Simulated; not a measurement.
Single-point calculation of InSb

The run: single-point calculation of InSb (2 atoms in the cell). Method and program: DFT, PBE, plane waves, PAW.

The structure was built on a prototype by a generator. The geometry comes from this level: r2SCAN.

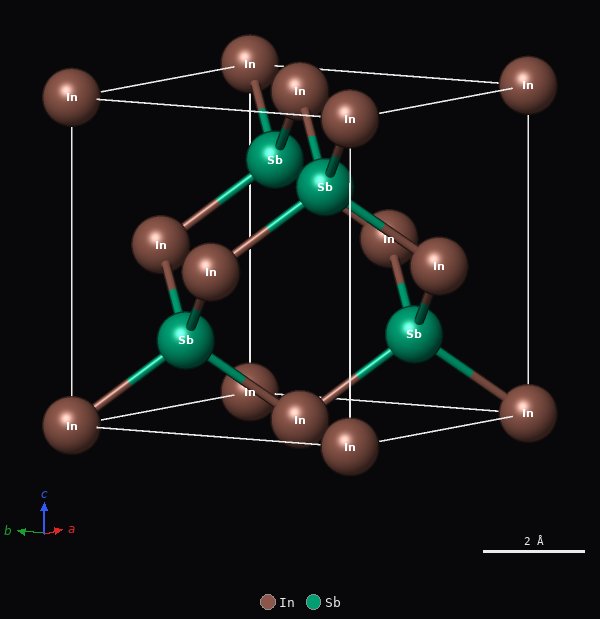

**Figure 1.** The structure (ball-and-stick view of the cell 4 times as large as that of the calculation, set on its symmetry axes, seen at an oblique angle).

Outcome:

| quantity | value |
| --- | --- |
| outcome | refused by the program |
| space group (tolerance 0.01 Å) | F-43m (216) |
| hardware | 4 threads of Arm Neoverse V1, 24 GiB of memory available, shared host |

What went wrong:

Some settings of this run were drawn to be unusual or wrong. The program refused the input: “inconsistent input (total_charge): 100 leaves -72.000 electrons of the 28 valence electrons — a charged cell must keep at least one electron”

Input file:
```yaml
crystal:
  lattice:
    - [0.0, 3.2795130136, 3.2795130136]
    - [3.2795130136, 0.0, 3.2795130136]
    - [3.2795130136, 3.2795130136, 0.0]
  atoms:
    - { symbol: In, position: [0.0, 0.0, 0.0] }
    - { symbol: Sb, position: [0.25, 0.25, 0.25] }
kpoints:
  mp_grid: { grid: [4, 4, 4] }
hamiltonian:
  xc: pbe
scf:
  occupations: { method: fermi_dirac, width: 0.02 }
  n_extra_bands: 4
  max_iter: 75
output:
  forces: true
  stress: true
  eigenvalues: true
total_charge: 100
```

Run as:
```bash
dft run input.yaml --threads 4 --pin off --max-ram 3686MiB --backend cpu --events-out ev --progress --plain --runs-dir out
```

What the program printed:
```
Error: inconsistent input (total_charge): 100 leaves -72.000 electrons of the 28 valence electrons — a charged cell must keep at least one electron
```

The run behind this (2 atoms in its input) lasted 0.04 s of wall time on 4 threads of Arm Neoverse V1. The machine was shared, and the program was a development build.
